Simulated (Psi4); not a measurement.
# CH6ClNSi (SMILES C[SiH](N)Cl) at BHLYP/6-31G(d) (spherical functions)

Aim: the energy change on altering one bond length of CH6ClNSi at BHLYP/6-31G* (spherical functions), from 2 runs. 

Program for the calculation: Psi4 1.11.

## 1. The system as given

CH6ClNSi: 10 atoms, total charge 0, spin state singlet. As SMILES, `C[SiH](N)Cl`. The coordinates come from a PBE0-D4/def2-TZVP relaxation. This is one conformer, not always the lowest.

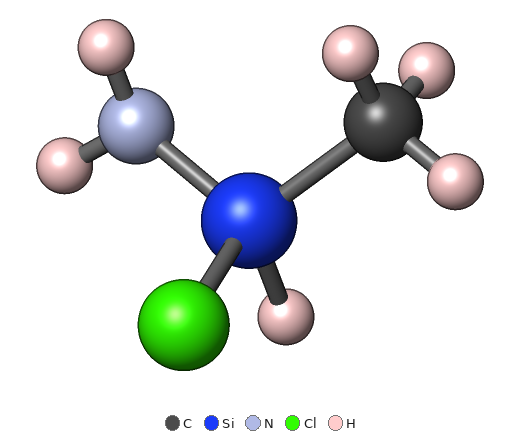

The structure, seen from a chosen angle (carbon dark grey, silicon blue, nitrogen light blue, chlorine green, hydrogen pink).

## 2. Energy and forces at BHLYP/6-31G(d) (spherical functions)

File ch6clnsi.xyz:

```xyz
10
CH6ClNSi
C     -0.924300     0.960300    -0.429600
Si    -0.055600    -0.637600    -0.073400
N      1.200800    -0.379200     1.050800
Cl     0.594900    -1.392500    -1.900800
H     -1.720000     0.809500    -1.161600
H     -1.359500     1.369700     0.485000
H     -0.226900     1.694300    -0.841400
H     -0.936500    -1.689500     0.482600
H      1.847500     0.382600     0.917600
H      1.662700    -1.168700     1.473800
```

File job.py:

```python
import psi4

psi4.set_memory('2200 MB')
psi4.set_num_threads(1)
psi4.core.set_output_file('ch6clnsi.out', False)

with open('ch6clnsi.xyz') as f:
    atoms = ''.join(f.readlines()[2:])
molecule = psi4.geometry('0 1\n' + atoms + 'symmetry c1')

options = {'basis': '6-31G*', 'puream': True, 'e_convergence': 1e-09, 'd_convergence': 1e-08, 'scf_type': 'pk', 'dft_radial_points': 99, 'dft_spherical_points': 590}
psi4.set_options(options)

energy_value = psi4.gradient("bhhlyp", molecule=molecule)
print('gradient / Eh bohr^-1')
print(energy_value.np.round(6))
```

Run with:

```
$ python job.py
```

ch6clnsi.out:

```text
[...]
  Running in c1 symmetry.
[...]
  Nuclear repulsion =  222.145996722657117
[...]
  Multiplicity = 1
[...]
  Nalpha       = 25
  Nbeta        = 25
[...]
    Number of basis functions: 76
[...]
   @RKS iter   1:  -845.90887405969181   -3.04441e-01   9.38050e-03 ADIIS/DIIS
[...]
   @RKS iter  11:  -846.15222906679946   -3.06954e-12   4.13358e-09 DIIS
[...]
    Orbital Energies [Eh]
    ---------------------
    Doubly Occupied:
       1A   -102.759530     2A    -67.176855     3A    -14.793467
       4A    -10.572820     5A     -9.853352     6A     -7.502884
       7A     -7.498713     8A     -7.498626     9A     -5.640301
      10A     -3.904908    11A     -3.903047    12A     -3.902097
      13A     -0.979506    14A     -0.915266    15A     -0.807380
      16A     -0.601764    17A     -0.574047    18A     -0.495608
      19A     -0.485662    20A     -0.457835    21A     -0.426334
      22A     -0.412031    23A     -0.370964    24A     -0.353445
      25A     -0.331474
[...]
  @RKS Final Energy:  -846.15222906679946
   => Energetics <=
    Nuclear Repulsion Energy =            222.1459967226571166
    One-Electron Energy =               -1608.6449064240946427
    Two-Electron Energy =                 573.2041289488832945
    DFT Exchange-Correlation Energy =     -32.8574483142452394
    Empirical Dispersion Energy =           0.0000000000000000
    VV10 Nonlocal Energy =                  0.0000000000000000
    Total Energy =                       -846.1522290667994639
[...]
 Multipole Moments:
 ------------------------------------------------------------------------------------
     Multipole            Electronic (a.u.)      Nuclear  (a.u.)        Total (a.u.)
 ------------------------------------------------------------------------------------
 L = 1.  Multiply by 2.5417464519 to convert [e a0] to [Debye]
 Dipole X            :          2.6292818           -2.4423036            0.1869781
 Dipole Y            :         -4.9756229            5.5045785            0.5289556
 Dipole Z            :         -5.1374822            5.8733932            0.7359110
 Magnitude           :                                                    0.9253755
[...]
  -Total Gradient:
     Atom            X                  Y                   Z
    ------   -----------------  -----------------  -----------------
       1        0.002050015787    -0.003664883892     0.001441261893
       2        0.004047771995     0.004503856508    -0.004395039806
       3       -0.005182580102    -0.000055713481    -0.001835984060
       4       -0.001154901916     0.001365674802     0.003109823347
       5       -0.002175606778    -0.001439252591    -0.002375924277
       6       -0.001279055755     0.000891846483     0.003255661999
       7        0.002856916363     0.001565922464    -0.001370639808
       8       -0.002502626100    -0.002970129943     0.001666164262
       9        0.001980810388     0.002400122267    -0.000669745031
      10        0.001356916958    -0.002597926009     0.001173106096
[...]
```

On the terminal:

```text
gradient / Eh bohr^-1
[[ 2.050e-03 -3.665e-03  1.441e-03]
 [ 4.048e-03  4.504e-03 -4.395e-03]
 [-5.183e-03 -5.600e-05 -1.836e-03]
 [-1.155e-03  1.366e-03  3.110e-03]
 [-2.176e-03 -1.439e-03 -2.376e-03]
 [-1.279e-03  8.920e-04  3.256e-03]
 [ 2.857e-03  1.566e-03 -1.371e-03]
 [-2.503e-03 -2.970e-03  1.666e-03]
 [ 1.981e-03  2.400e-03 -6.700e-04]
 [ 1.357e-03 -2.598e-03  1.173e-03]]
```

Run time: 28 s. Hardware: 1 thread of Intel Xeon Platinum 8259CL at 2.50GHz (Skylake/Cascade Lake), shared host; peak memory 1.3 GiB.

## 3. The distorted shape: a single-point energy at BHLYP/6-31G(d) (spherical functions)

File ch6clnsi.inp:

```
memory 2.2 GB

molecule system {
  C     -1.021887     1.073549    -0.155457
  Si    -0.153187    -0.524351     0.200743
  N      1.103213    -0.265951     1.324943
  Cl     0.594900    -1.392500    -1.900800
  H     -1.817587     0.922749    -0.887457
  H     -1.457087     1.482949     0.759143
  H     -0.324487     1.807549    -0.567257
  H     -1.034087    -1.576251     0.756743
  H      1.749913     0.495849     1.191743
  H      1.565113    -1.055451     1.747943
  symmetry c1
}

set basis 6-31G*
set reference rks
set puream true
set e_convergence 1e-09
set d_convergence 1e-08
set scf_type pk
set dft_radial_points 99
set dft_spherical_points 590

result, w = energy("bhhlyp", return_wfn=True)
```

Run with:

```
$ psi4 -i ch6clnsi.inp -o ch6clnsi.out -n 1
```

ch6clnsi.out:

```text
[...]
  Running in c1 symmetry.
[...]
  Nuclear repulsion =  210.288818347576694
[...]
  Multiplicity = 1
[...]
  Nalpha       = 25
  Nbeta        = 25
[...]
    Number of basis functions: 76
[...]
   @RKS iter   1:  -845.89481063865435   -5.15496e-01   9.27527e-03 ADIIS/DIIS
[...]
   @RKS iter  11:  -846.13420843256040   -4.09273e-12   4.71744e-09 DIIS
[...]
    Orbital Energies [Eh]
    ---------------------
    Doubly Occupied:
       1A   -102.742804     2A    -67.200477     3A    -14.812085
       4A    -10.586841     5A     -9.831958     6A     -7.481886
       7A     -7.477511     8A     -7.477459     9A     -5.661481
      10A     -3.926110    11A     -3.924116    12A     -3.923126
      13A     -0.993414    14A     -0.868389    15A     -0.819742
      16A     -0.613220    17A     -0.588494    18A     -0.500758
      19A     -0.494570    20A     -0.462477    21A     -0.412042
      22A     -0.404760    23A     -0.349939    24A     -0.337876
      25A     -0.333944
[...]
  @RKS Final Energy:  -846.13420843256040
   => Energetics <=
    Nuclear Repulsion Energy =            210.2888183475766937
    One-Electron Energy =               -1584.9068810341650533
    Two-Electron Energy =                 561.3015555070560367
    DFT Exchange-Correlation Energy =     -32.8177012530279413
    Empirical Dispersion Energy =           0.0000000000000000
    VV10 Nonlocal Energy =                  0.0000000000000000
    Total Energy =                       -846.1342084325603992
[...]
 Multipole Moments:
 ------------------------------------------------------------------------------------
     Multipole            Electronic (a.u.)      Nuclear  (a.u.)        Total (a.u.)
 ------------------------------------------------------------------------------------
 L = 1.  Multiply by 2.5417464519 to convert [e a0] to [Debye]
 Dipole X            :          2.6875947           -2.7014906           -0.0138959
 Dipole Y            :         -4.9861190            5.8053630            0.8192441
 Dipole Z            :         -5.2430750            6.6015055            1.3584305
 Magnitude           :                                                    1.5864071
[...]
```

Wall time 19 s (1 thread of Intel Xeon Platinum 8259CL at 2.50GHz (Skylake/Cascade Lake), shared host); peak memory 1.3 GiB.

## 4. What came out

At BHLYP/6-31G* (spherical functions):

| quantity | value |
| --- | --- |
| first shape: total energy | -846.15223 Eh |
| first shape: dipole moment | 2.35 D |
| first shape: HOMO energy | -9.02 eV |
| first shape: LUMO energy | 2.37 eV |
| first shape: HOMO–LUMO gap | 11.39 eV |
| first shape: largest force on an atom | 0.385 eV/Å |
| distorted shape: total energy | -846.13421 Eh |
| distorted shape: dipole moment | 4.03 D |
| distorted shape: HOMO energy | -9.09 eV |
| distorted shape: LUMO energy | 1.12 eV |
| distorted shape: HOMO–LUMO gap | 10.21 eV |
| energy change with the Si2–Cl4 bond stretched from 2.081 to 2.394 Å | 0.490 eV |

What this shows: With the Si2–Cl4 bond stretched from 2.081 to 2.394 Å the energy rises by 0.49 eV (47.3 kJ/mol). The first shape isn't relaxed at this level, so the change isn't measured from a minimum. The largest force (first shape) is 0.38 eV/Å: the shape isn't a stationary point for this species at this level.
